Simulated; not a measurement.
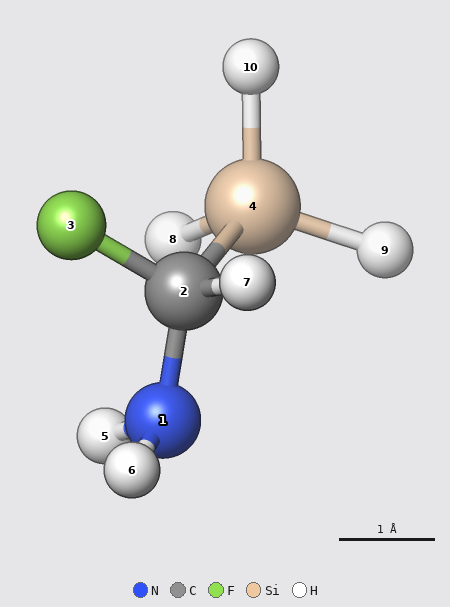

The structure as given in the input (ball-and-stick view, seen at an oblique angle; atoms are numbered from 1 in the order of the input).

Run report: CH6FNSi, geometry relaxation

System: CH6FNSi, SMILES NC(F)[SiH3].
Method: wB97X-V/def2-SVP, RKS.

The geometry comes from this level: PBE0-D4/def2-TZVP. Figures and captions count atoms from 1; the log counts them from 0 in places.

### Input file
```yaml
crystal:
  periodic: [false, false, false]
  atoms:
    - symbol: N
      position_ang: [-0.709300, 1.106200, -0.683700]
    - symbol: C
      position_ang: [0.455500, 0.478500, -0.215300]
    - symbol: F
      position_ang: [1.309800, 0.039200, -1.266300]
    - symbol: Si
      position_ang: [0.043500, -1.040200, 0.858700]
    - symbol: H
      position_ang: [-1.314600, 0.492200, -1.210300]
    - symbol: H
      position_ang: [-0.533600, 1.953500, -1.206700]
    - symbol: H
      position_ang: [1.050900, 1.206200, 0.345400]
    - symbol: H
      position_ang: [-0.942300, -1.872100, 0.117600]
    - symbol: H
      position_ang: [-0.551100, -0.588800, 2.142400]
    - symbol: H
      position_ang: [1.274200, -1.825900, 1.121100]
basis:
  gaussian: {orbitals: def2-SVP}
hamiltonian: {xc: {name: wB97X-V}}
relax: {}
```

Command:
```bash
dft run run.yaml --threads 1 --pin off --max-ram 3480MiB --events-out events.jsonl --progress --plain --runs-dir runs
```

### What the program printed
```
The last accepted step is kept in runs//last_step.txt (removed where the run ends without a failure and the disk answers)
Functional definition: wB97X-V
  name "wB97X-V"
  parameter omega = 0.3/bohr
  parameter cx = 0.167
  parameter cx1 = 0.603
  parameter cx2 = 1.194
  parameter css0 = 0.556
  parameter css1 = -0.257
  parameter cos0 = 1.219
  parameter cos1 = -1.850
  parameter b = 6.0
  parameter c = 0.01
  exchange = spin_sum(e_x_unif_sr(omega)*poly(b97_u_x, 1 - cx, cx1, cx2)) + cx*exact_x_sr(omega) + exact_x_lr(omega)
  correlation = spin_sum(e_c_pw_same_spin*poly(b97_u_same, css0, css1))
      + integral(e_c_pw_opposite_spin*poly(b97_u_opposite, cos0, cos1)) + vv10(b, c)
971 factors; integrals over basis functions are off by at most 3.0e-4 eV
319 factors; integrals over basis functions are off by at most 4.1e-7 eV
mean field evaluation 1: about -13206.8870 eV, gradient 3.6e1 eV
mean field evaluation 2: about -13207.8710 eV, gradient 3.0e1 eV
mean field evaluation 4: about -13209.4202 eV, gradient 1.2e0 eV
mean field evaluation 8: about -13209.4409 eV, gradient 2.9e-2 eV
mean field -13209.44093363 eV, -485.4380006303 hartree, gradient 3.9e-5 eV, S^2 0.000000; 0 other end points of the search recorded, 0 dependent functions left out
the calculation of the forces begins
reference -13209.44093204 eV, -485.4380005717 hartree; 21, 21 occupied and 69, 69 virtual orbitals, 971 factors
relax step   1: F+E_penalty+E_count = -13209.44093363 eV  Δ(F+E_penalty+E_count) = +0.000e0 eV  max|allowed force component| = 3.229e-1 eV/Å  Δτ_max = 0.0000 Å  (24 SCF iters, accepted)
these checks for a lower state are left out or cut short: starts, cluster_reference, orbital_swaps, neighbouring_geometries, increment
971 factors; integrals over basis functions are off by at most 3.0e-4 eV
319 factors; integrals over basis functions are off by at most 4.1e-7 eV
mean field evaluation 16: about -13209.4282 eV, gradient 1.0e0 eV
mean field -13209.44908889 eV, -485.4383003306 hartree, gradient 8.8e-5 eV, S^2 0.000000; 0 other end points of the search recorded, 0 dependent functions left out
the calculation of the forces begins
reference -13209.44908729 eV, -485.4383002718 hartree; 21, 21 occupied and 69, 69 virtual orbitals, 971 factors
relax step   2: F+E_penalty+E_count = -13209.44908889 eV  Δ(F+E_penalty+E_count) = -8.155e-3 eV  max|allowed force component| = 1.550e-1 eV/Å  Δτ_max = 0.0164 Å  (27 SCF iters, accepted)
these checks for a lower state are left out or cut short: starts, cluster_reference, orbital_swaps, neighbouring_geometries, increment
971 factors; integrals over basis functions are off by at most 3.0e-4 eV
319 factors; integrals over basis functions are off by at most 4.1e-7 eV
mean field -13209.45112837 eV, -485.4383752800 hartree, gradient 8.7e-5 eV, S^2 0.000000; 0 other end points of the search recorded, 0 dependent functions left out
the calculation of the forces begins
reference -13209.45112677 eV, -485.4383752212 hartree; 21, 21 occupied and 69, 69 virtual orbitals, 971 factors
relax step   3: F+E_penalty+E_count = -13209.45112837 eV  Δ(F+E_penalty+E_count) = -2.039e-3 eV  max|allowed force component| = 7.316e-2 eV/Å  Δτ_max = 0.0170 Å  (27 SCF iters, accepted)
these checks for a lower state are left out or cut short: starts, cluster_reference, orbital_swaps, neighbouring_geometries, increment
971 factors; integrals over basis functions are off by at most 3.0e-4 eV
319 factors; integrals over basis functions are off by at most 4.1e-7 eV
mean field -13209.45055217 eV, -485.4383541050 hartree, gradient 8.6e-5 eV, S^2 0.000000; 0 other end points of the search recorded, 0 dependent functions left out
the calculation of the forces begins
reference -13209.45055057 eV, -485.4383540463 hartree; 21, 21 occupied and 69, 69 virtual orbitals, 971 factors
relax step   4: F+E_penalty+E_count = -13209.45055217 eV  Δ(F+E_penalty+E_count) = +5.762e-4 eV  max|allowed force component| = 9.618e-2 eV/Å  Δτ_max = 0.0364 Å  (26 SCF iters, rejected (line search))
these checks for a lower state are left out or cut short: starts, cluster_reference, orbital_swaps, neighbouring_geometries, increment
971 factors; integrals over basis functions are off by at most 3.0e-4 eV
319 factors; integrals over basis functions are off by at most 4.1e-7 eV
mean field evaluation 32: about -13209.4339 eV, gradient 4.7e-3 eV
mean field -13209.45163045 eV, -485.4383937312 hartree, gradient 8.7e-5 eV, S^2 0.000000; 0 other end points of the search recorded, 0 dependent functions left out
the calculation of the forces begins
reference -13209.45162885 eV, -485.4383936724 hartree; 21, 21 occupied and 69, 69 virtual orbitals, 971 factors
relax step   5: F+E_penalty+E_count = -13209.45163045 eV  Δ(F+E_penalty+E_count) = -5.021e-4 eV  max|allowed force component| = 4.491e-2 eV/Å  Δτ_max = 0.0182 Å  (27 SCF iters, accepted)
these checks for a lower state are left out or cut short: starts, cluster_reference, orbital_swaps, neighbouring_geometries, increment
971 factors; integrals over basis functions are off by at most 3.0e-4 eV
319 factors; integrals over basis functions are off by at most 4.1e-7 eV
mean field -13209.45183791 eV, -485.4384013551 hartree, gradient 8.8e-5 eV, S^2 0.000000; 0 other end points of the search recorded, 0 dependent functions left out
the calculation of the forces begins
reference -13209.45183631 eV, -485.4384012963 hartree; 21, 21 occupied and 69, 69 virtual orbitals, 971 factors
relax step   6: F+E_penalty+E_count = -13209.45183791 eV  Δ(F+E_penalty+E_count) = -2.075e-4 eV  max|allowed force component| = 2.579e-2 eV/Å  Δτ_max = 0.0123 Å  (27 SCF iters, accepted)
these checks for a lower state are left out or cut short: starts, cluster_reference, orbital_swaps, neighbouring_geometries, increment
971 factors; integrals over basis functions are off by at most 3.0e-4 eV
319 factors; integrals over basis functions are off by at most 4.1e-7 eV
mean field -13209.45190932 eV, -485.4384039794 hartree, gradient 2.3e-5 eV, S^2 0.000000; 0 other end points of the search recorded, 0 dependent functions left out
the calculation of the forces begins
reference -13209.45190772 eV, -485.4384039205 hartree; 21, 21 occupied and 69, 69 virtual orbitals, 971 factors
relax step   7: F+E_penalty+E_count = -13209.45190932 eV  Δ(F+E_penalty+E_count) = -7.141e-5 eV  max|allowed force component| = 2.051e-2 eV/Å  Δτ_max = 0.0057 Å  (23 SCF iters, accepted)
these checks for a lower state are left out or cut short: starts, cluster_reference, orbital_swaps, neighbouring_geometries, increment
971 factors; integrals over basis functions are off by at most 3.0e-4 eV
319 factors; integrals over basis functions are off by at most 4.1e-7 eV
mean field -13209.45193637 eV, -485.4384049736 hartree, gradient 6.7e-5 eV, S^2 0.000000; 0 other end points of the search recorded, 0 dependent functions left out
the calculation of the forces begins
reference -13209.45193477 eV, -485.4384049148 hartree; 21, 21 occupied and 69, 69 virtual orbitals, 971 factors
relax step   8: F+E_penalty+E_count = -13209.45193637 eV  Δ(F+E_penalty+E_count) = -2.706e-5 eV  max|allowed force component| = 2.322e-3 eV/Å  Δτ_max = 0.0035 Å  (20 SCF iters, accepted)
971 factors; integrals over basis functions are off by at most 3.0e-4 eV
319 factors; integrals over basis functions are off by at most 4.1e-7 eV
mean field evaluation 64: about -13209.4519 eV, gradient 1.8e-4 eV
```

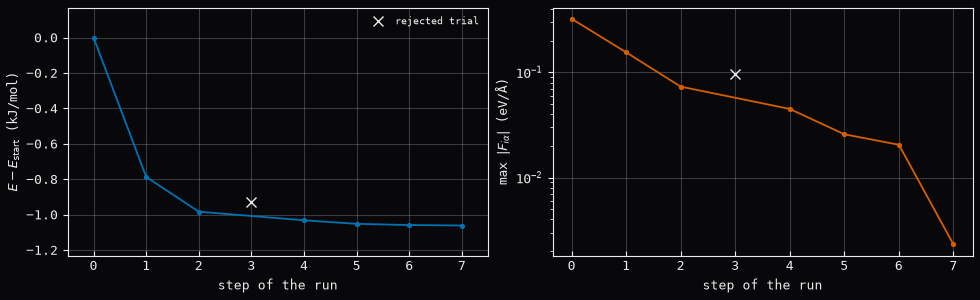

Progress of the relaxation, step by step (the first geometry is step 0 here and step 1 in the log).

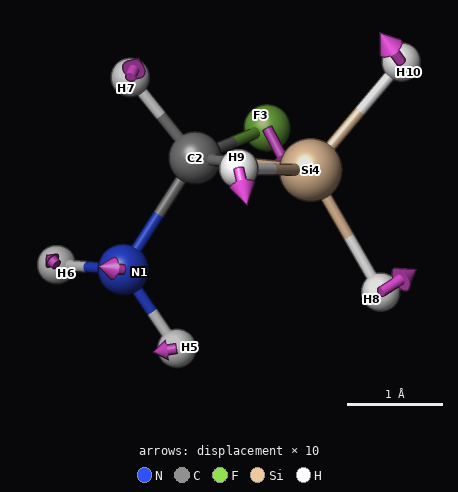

The starting structure with the displacements as pink arrows, magnified 10 times (ball-and-stick view, seen at a tilt). The two geometries are laid on each other by the best rigid fit. After 7 geometry steps the energy has fallen by 1.06 kJ/mol. Largest force component: 0.32 eV/Å at the start, 0.0023 eV/Å at the end. The line search rejected the trial step at point 3 (counted from 0) and went back. F3 moves most after the best rigid fit: 0.059 Å. By element the largest moves are F 0.059 Å, H 0.053 Å, N 0.031 Å, C 0.006 Å, Si 0.006 Å. Distances before and after: N1–C2 1.404 → 1.415 Å, C2–H7 1.095 → 1.105 Å, N1–H5 1.010 → 1.019 Å, C2–F3 1.424 → 1.416 Å. (Atoms are counted from 1 in the order of the input.)

```
mean field -13209.45193637 eV, -485.4384049736 hartree, gradient 6.7e-5 eV, S^2 0.000000; 1 other end points of the search recorded, 0 dependent functions left out
the calculation of the forces begins
reference -13209.45193477 eV, -485.4384049148 hartree; 21, 21 occupied and 69, 69 virtual orbitals, 971 factors
Total energy: -13209.45193477 eV, -485.4384049148 hartree
Atom 0 at    -0.717114     1.128847    -0.663825 Å, force    -0.000153     0.000730     0.001053 eV/Å
Atom 1 at     0.457499     0.476611    -0.220687 Å, force    -0.000091     0.002223     0.000235 eV/Å
Atom 2 at     1.264729     0.005621    -1.284581 Å, force    -0.000359    -0.000381     0.001402 eV/Å
Atom 3 at     0.046484    -1.040512     0.863746 Å, force     0.001043    -0.000426    -0.000176 eV/Å
Atom 4 at    -1.323628     0.516501    -1.206892 Å, force    -0.000972    -0.001982    -0.000477 eV/Å
Atom 5 at    -0.523043     1.967671    -1.208707 Å, force     0.001109     0.001555    -0.000403 eV/Å
Atom 6 at     1.081110     1.205266     0.329033 Å, force    -0.000693    -0.002322    -0.001116 eV/Å
Atom 7 at    -0.902450    -1.900416     0.095997 Å, force    -0.000170     0.000231    -0.000179 eV/Å
Atom 8 at    -0.590561    -0.605456     2.139697 Å, force    -0.000254     0.000273    -0.000364 eV/Å
Atom 9 at     1.289973    -1.805334     1.159119 Å, force     0.000540     0.000099     0.000025 eV/Å
Dipole moment:    -0.166388     0.178745    -0.004052 e Å
```

### Trajectory as extended XYZ (Å, eV, eV/Å), 8 frames, from step=1 to step=8
```
10
Properties=species:S:1:pos:R:3:forces:R:3 step=1 energy=-13209.44093
N    -0.7093    1.1062   -0.6837   -0.1433   0.0786   0.3229
C     0.4555    0.4785   -0.2153    0.2065  -0.2748  -0.2734
F     1.3098    0.0392   -1.2663   -0.0997  -0.0405   0.1016
Si    0.0435   -1.0402    0.8587    0.0325   0.0463  -0.0396
H    -1.3146    0.4922   -1.2103   -0.1942  -0.1896  -0.2169
H    -0.5336    1.9535   -1.2067    0.0481   0.2554  -0.1863
H     1.0509    1.2062    0.3454    0.1763   0.2402   0.2135
H    -0.9423   -1.8721    0.1176   -0.0576  -0.0653  -0.0607
H    -0.5511   -0.5888    2.1424   -0.0508   0.0162   0.1090
H     1.2742   -1.8259    1.1211    0.0821  -0.0665   0.0299
10
Properties=species:S:1:pos:R:3:forces:R:3 step=2 energy=-13209.44909
N    -0.7132    1.1120   -0.6827   -0.0903   0.0699   0.1248
C     0.4569    0.4812   -0.2168    0.1550  -0.1496  -0.1229
F     1.3007    0.0255   -1.2665   -0.0782   0.0137   0.0743
Si    0.0461   -1.0388    0.8604   -0.0076  -0.0023   0.0069
H    -1.3191    0.4957   -1.2170   -0.0298  -0.0460  -0.0719
H    -0.5354    1.9625   -1.2100    0.0149   0.0525  -0.0661
H     1.0602    1.2127    0.3455    0.0374   0.0807   0.0463
H    -0.9351   -1.8770    0.1115   -0.0100  -0.0132  -0.0189
H    -0.5559   -0.5959    2.1493   -0.0173   0.0004   0.0226
H     1.2778   -1.8291    1.1292    0.0258  -0.0062   0.0049
10
Properties=species:S:1:pos:R:3:forces:R:3 step=3 energy=-13209.45113
N    -0.7155    1.1177   -0.6765   -0.0490   0.0403   0.0169
C     0.4584    0.4802   -0.2175    0.0732  -0.0221  -0.0188
F     1.2878    0.0150   -1.2698   -0.0358   0.0159   0.0277
Si    0.0459   -1.0391    0.8633   -0.0048  -0.0037   0.0077
H    -1.3195    0.5009   -1.2174    0.0257   0.0101  -0.0036
H    -0.5325    1.9654   -1.2114    0.0046  -0.0274  -0.0052
H     1.0686    1.2155    0.3399   -0.0207  -0.0174  -0.0169
H    -0.9267   -1.8817    0.1045    0.0130   0.0039   0.0053
H    -0.5672   -0.6029    2.1516    0.0030  -0.0058  -0.0157
H     1.2838   -1.8221    1.1361   -0.0091   0.0062   0.0027
10
Properties=species:S:1:pos:R:3:forces:R:3 step=4 energy=-13209.45055 accepted=F
N    -0.7183    1.1307   -0.6554   -0.0230  -0.0937  -0.0361
C     0.4574    0.4763   -0.2230    0.0743   0.0099   0.0962
F     1.2597    0.0088   -1.2921   -0.0208   0.0105   0.0136
Si    0.0464   -1.0402    0.8616    0.0061  -0.0071   0.0142
H    -1.3172    0.5110   -1.1987   -0.0511   0.0499  -0.0323
H    -0.5150    1.9623   -1.2053   -0.0414   0.0689  -0.0572
H     1.0788    1.2086    0.3245    0.0440  -0.0392   0.0074
H    -0.9018   -1.9015    0.0943    0.0064   0.0017  -0.0062
H    -0.5966   -0.6035    2.1340    0.0058   0.0024   0.0029
H     1.2893   -1.8036    1.1629   -0.0004  -0.0034  -0.0025
10
Properties=species:S:1:pos:R:3:forces:R:3 step=5 energy=-13209.45163
N    -0.7172    1.1287   -0.6696    0.0095  -0.0254   0.0381
C     0.4562    0.4799   -0.2164   -0.0051   0.0221  -0.0449
F     1.2713    0.0127   -1.2770   -0.0023  -0.0075   0.0235
Si    0.0467   -1.0406    0.8649   -0.0098   0.0070  -0.0127
H    -1.3232    0.5101   -1.2061    0.0027   0.0065  -0.0102
H    -0.5213    1.9616   -1.2232    0.0018  -0.0089   0.0113
H     1.0741    1.2104    0.3371    0.0053   0.0023  -0.0051
H    -0.9124   -1.8901    0.0982    0.0006  -0.0053   0.0028
H    -0.5790   -0.6098    2.1479   -0.0019   0.0017  -0.0017
H     1.2880   -1.8141    1.1471   -0.0006   0.0074  -0.0010
10
Properties=species:S:1:pos:R:3:forces:R:3 step=6 energy=-13209.45184
N    -0.7179    1.1289   -0.6636    0.0177   0.0088  -0.0129
C     0.4574    0.4781   -0.2192   -0.0202  -0.0258   0.0110
F     1.2660    0.0071   -1.2816    0.0034   0.0037  -0.0129
Si    0.0448   -1.0406    0.8627    0.0180   0.0084   0.0117
H    -1.3222    0.5143   -1.2069   -0.0007   0.0026   0.0009
H    -0.5215    1.9650   -1.2121   -0.0089   0.0045   0.0014
H     1.0805    1.2063    0.3317   -0.0054   0.0011  -0.0007
H    -0.9062   -1.9007    0.0976    0.0016   0.0072  -0.0030
H    -0.5877   -0.6053    2.1408   -0.0040  -0.0039   0.0004
H     1.2899   -1.8044    1.1534   -0.0016  -0.0066   0.0041
10
Properties=species:S:1:pos:R:3:forces:R:3 step=7 energy=-13209.45191
N    -0.7178    1.1278   -0.6638    0.0006   0.0034  -0.0130
C     0.4574    0.4768   -0.2210    0.0134  -0.0016   0.0205
F     1.2657    0.0063   -1.2841   -0.0040   0.0002  -0.0050
Si    0.0473   -1.0399    0.8642   -0.0107  -0.0056  -0.0032
H    -1.3224    0.5151   -1.2089    0.0001   0.0006   0.0045
H    -0.5238    1.9672   -1.2078   -0.0027   0.0011  -0.0002
H     1.0805    1.2058    0.3290   -0.0034   0.0008  -0.0020
H    -0.9039   -1.8973    0.0964    0.0018  -0.0038   0.0003
H    -0.5896   -0.6058    2.1406    0.0040   0.0025  -0.0015
H     1.2896   -1.8071    1.1583    0.0008   0.0024  -0.0004
10
Properties=species:S:1:pos:R:3:forces:R:3 step=8 energy=-13209.45194
N    -0.7171    1.1288   -0.6638   -0.0002   0.0007   0.0011
C     0.4575    0.4766   -0.2207   -0.0001   0.0022   0.0002
F     1.2647    0.0056   -1.2846   -0.0004  -0.0004   0.0014
Si    0.0465   -1.0405    0.8637    0.0010  -0.0004  -0.0002
H    -1.3236    0.5165   -1.2069   -0.0010  -0.0020  -0.0005
H    -0.5230    1.9677   -1.2087    0.0011   0.0016  -0.0004
H     1.0811    1.2053    0.3290   -0.0007  -0.0023  -0.0011
H    -0.9024   -1.9004    0.0960   -0.0002   0.0002  -0.0002
H    -0.5906   -0.6055    2.1397   -0.0003   0.0003  -0.0004
H     1.2900   -1.8053    1.1591    0.0005   0.0001   0.0000
```

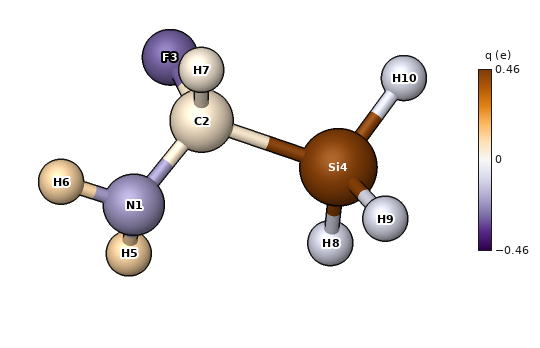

Mulliken charges, as the colour of each atom (ball-and-stick view, seen at a tilt; atoms are numbered from 1 in the order of the input). By element: N −0.21, C +0.06, F −0.29, Si +0.44 and H −0.09 to +0.11 e.

### Summary

```json
{"quantity": "outcome", "value": "converged"}
{"quantity": "total energy", "value": "−485.438405 hartree"}
{"quantity": "basis functions", "value": "90"}
{"quantity": "largest force", "value": "0.003 eV/Å"}
{"quantity": "SCF solution under orbital rotations", "value": "stable"}
{"quantity": "dipole moment", "value": "1.17 D"}
{"quantity": "hardware", "value": "1 thread of Intel Xeon (Granite Rapids), 32 GiB of memory available, shared host"}
{"quantity": "wall time", "value": "51 s"}
{"quantity": "peak memory", "value": "0.27 GiB"}
```
